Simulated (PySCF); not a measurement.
# C3H10Ge, SMILES `C[GeH](C)C`: electronic structure

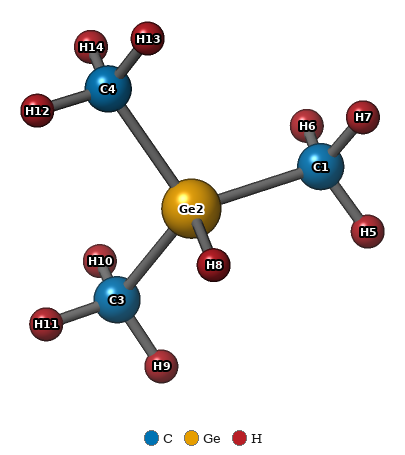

The molecule, with its atoms numbered as below. No frequency check shows the geometry to be a minimum.

Coordinates in Å:

```
C1       1.8562    0.2552    0.3537
Ge2      0.0000    0.0000   -0.2785
C3      -1.1489    1.4799    0.3539
C4      -0.7070   -1.7350    0.3540
H5       2.2640    1.1987    0.0027
H6       1.8857    0.2598    1.4403
H7       2.5034   -0.5434    0.0023
H8      -0.0028   -0.0009   -1.7956
H9      -0.7810    2.4397    0.0031
H10     -1.1676    1.5031    1.4405
H11     -2.1700    1.3613    0.0030
H12     -1.7223   -1.8963    0.0034
H13     -0.0939   -2.5600    0.0030
H14     -0.7176   -1.7627    1.4406
```

### 1. Bonding charge

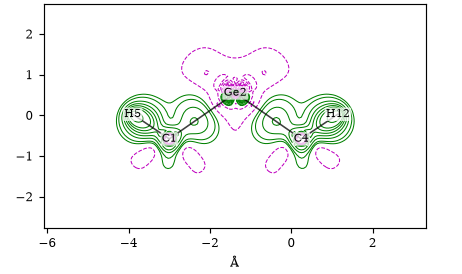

Deformation density (molecule less spherical, spin-averaged free atoms) in the plane of C1, Ge2, C4, H5 and H12; contours at ±0.05 to ±0.8 e/Å³; solid green lines: gain, dashed magenta lines: loss.

PySCF calculation, ωB97X/def2-TZVP, gas phase; geometry: GFN2-xTB.

**Describe the bonding that the map shows.**

C4–H12 and C1–H5: +0.70 e/Å³ at the bond critical point (bond length 1.09 Å, Mayer order 1.0). C1–Ge2 and Ge2–C4: +0.20 e/Å³ at the bond critical point (bond length 1.98 Å, Mayer order 1.0). In all, 3.2 electrons gather in the regions of gain relative to the promolecule.

### 2. Bond critical points

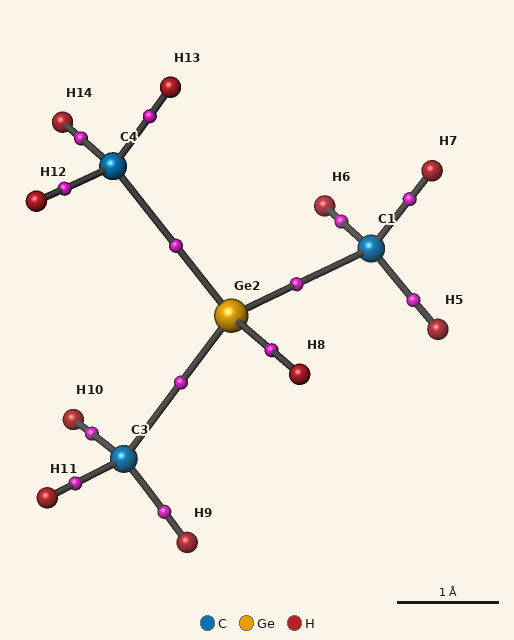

Molecular graph of the electron density (QTAIM): bond paths, bond critical points (magenta), ring points (cyan, if any); weak paths are dashed.

**How many critical points of each kind are there, and does the count close?**

14 nuclei, 13 bond, 0 ring and 0 cage critical points: 14 − 13 + 0 − 0 = 1, as the Poincaré–Hopf relation requires.

**Tabulate density, Laplacian, ellipticity and energy density at the bond critical points (atomic units).**

```tsv
bond	length (Å)	ρ (a.u.)	∇²ρ (a.u.)	ε	H (a.u.)
C3–H9 (6 alike)	1.086	0.276	−0.93	0.02	−0.280
C1–H6 (3 alike)	1.087	0.276	−0.92	0.02	−0.279
Ge2–H8	1.517	0.138	+0.09	0.00	−0.081
C1–Ge2 (3 alike)	1.977	0.124	+0.08	0.01	−0.062
```

**What kind of interaction is C1–Ge2?**

Polar or intermediate (positive Laplacian, negative energy density H): ρ = 0.124, ∇²ρ = +0.08, H = −0.062 a.u.

### 3. Local ionisation energy

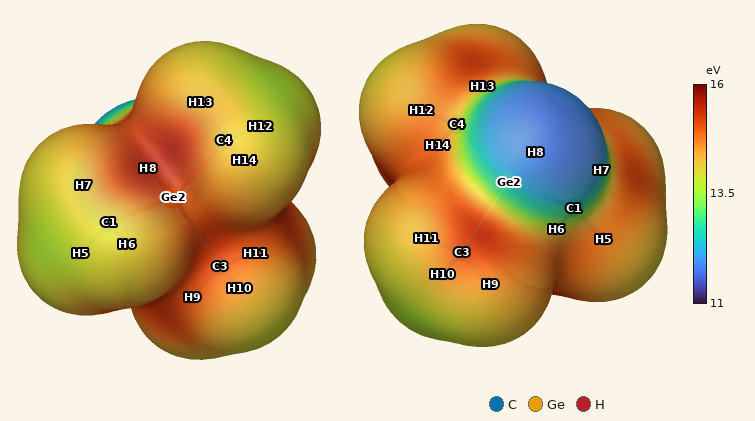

Average local ionisation energy on the surface of electron density 0.001 a.u. (back view left, front view right).

**Where are the most loosely bound electrons on this surface?**

The lowest value is 11.8 eV, 1.5 Å from H8. Further minima include 13.6 eV, near H13 (1.87 Å), H14 (1.90 Å), H12 (1.91 Å) and C4 (1.98 Å), and at like points elsewhere. For comparison, the highest occupied orbital lies at −10.6 eV.

**What volume does the surface enclose, and what is the dipole moment?**

About 134 Å³; the dipole moment is 0.5 D.

### 4. In an electric field

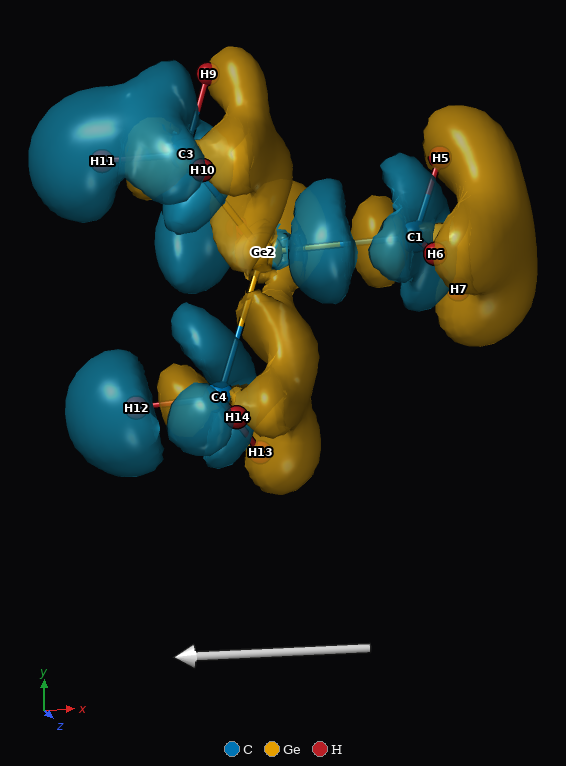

Change of the electron density in a uniform field of 0.21 V/Å along −x (arrow), surfaces at ±0.0015 e/Å³ (yellow: gain, teal: loss).

PySCF calculation, ωB97X/def2-TZVP, gas phase; geometry: GFN2-xTB. A basis without diffuse functions makes polarisabilities too small.

The field was applied in both directions; the picture shows the one opposite to the script's first.

**How large is the response?**

The induced dipole is 0.72 D (along the field); α along this axis, from the fields in both directions, is 71 bohr³ (10.5 Å³).

The PySCF runs shown took 48 s and 92 s on 1 thread of Arm Neoverse V2, with other jobs on the host.
